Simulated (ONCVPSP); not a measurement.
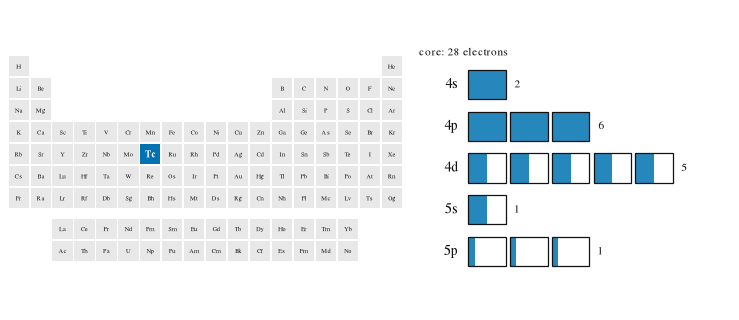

Left, the place of technetium in the periodic table; right, the valence shells of the reference configuration: a box for each of the 2l + 1 orbitals, shaded by the share of the shell that is filled, with the electron count at the right. The shells are those of the unaltered input.

**Tc: pseudopotential generation**

- system: technetium (Tc, Z = 43), core [Ar] 3d10, reference valence 4s2 4p6 4d5 5s1 5p1, valence charge 15. (This line and the method describe the unaltered input from which the odd one was made.)
- method: ONCV potential, PBE, scalar-relativistic, made with ONCVPSP 4.0.1

## The input
```
# ATOM AND REFERENCE CONFIGURATION
# atsym  z   nc   nv     iexc    psfile
  Tc 43.00    6    5        4      upf
#
#   n    l    f
    1    0    2.00
    2    0    2.00
    2    1    6.00
    3    0    2.00
    3    1    6.00
    3    2   10.00
    4    0    2.00
    4    1    6.00
    4    2    5.00
    5    0    1.00
    5    1    1.00
#
# PSEUDOPOTENTIAL AND OPTIMIZATION
# lmax
    2
#
#   l,   rc,      ep,       ncon, nbas, qcut
    0    1.35    0.00    4    7    6.90
    1    0.30    0.00    4    8    6.80
    2    2.05    0.00    5    9    8.00
#
# LOCAL POTENTIAL
# lloc, lpopt,  rc(5),   dvloc0
    4    5    0.90    0.00
#
# VANDERBILT-KLEINMAN-BYLANDER PROJECTORs
# l, nproj, debl
    0    2    3.70
    1    2    2.50
    2    3    2.00
#
# MODEL CORE CHARGE
# icmod, fcfact, rcfact
    2    0.55    1.05
#
# LOG DERIVATIVE ANALYSIS
# epsh1, epsh2, depsh
   -4.00    5.00    0.02
#
# OUTPUT GRID
# rlmax, drl
    6.00    0.01
#
# TEST CONFIGURATIONS
# ncnf
    4
# nvcnf
#   n    l    f
    5
    4    0    2.00
    4    1    6.00
    4    2    5.00
    5    0    2.00
    5    1    0.00
#
    5
    4    0    2.00
    4    1    6.00
    4    2    5.00
    5    0    1.00
    5    1    0.00
#
    5
    4    0    2.00
    4    1    6.00
    4    2    5.00
    5    0    0.00
    5    1    0.00
#
    5
    4    0    2.00
    4    1    6.00
    4    2    5.00
    5    0    0.00
    5    1    1.00
#
```

Command:
```bash
oncvpsp.x < Tc.dat > Tc.out
```

## Output (extracts)
```
ONCVPSP  (Optimized Norm-Conservinng Vanderbilt PSeudopotential)
scalar-relativistic version 4.0.1

ONCVPSP  (Optimized Norm-Conservinng Vanderbilt PSeudopotential)
scalar-relativistic version 4.0.1 03/01/2019

While it is not required under the terms of the GNU GPL, it is
suggested that you cite D. R. Hamann, Phys. Rev. B 88, 085117 (2013)
in any publication utilizing these pseudopotentials.

test_data: rc < rc(lloc) for l = 1.  Not allowed.
ERROR: test_data found   1 ERROR; stopping
```

## What the run reported

- outcome: refused by the program
- hardware: 1 CPU thread, shared host

## Diagnosis

This input holds a deliberate fault: rc of l = 1 set to 0.30 bohr. The generator stopped with the message “test_data: rc < rc(lloc) for l = 1. Not allowed.”. In words: the input breaks a rule of the program: no channel may have a smaller radius than the local channel.

Time and hardware: the ONCVPSP run behind this lasted 0.01 s of wall time on one thread (processor not recorded).
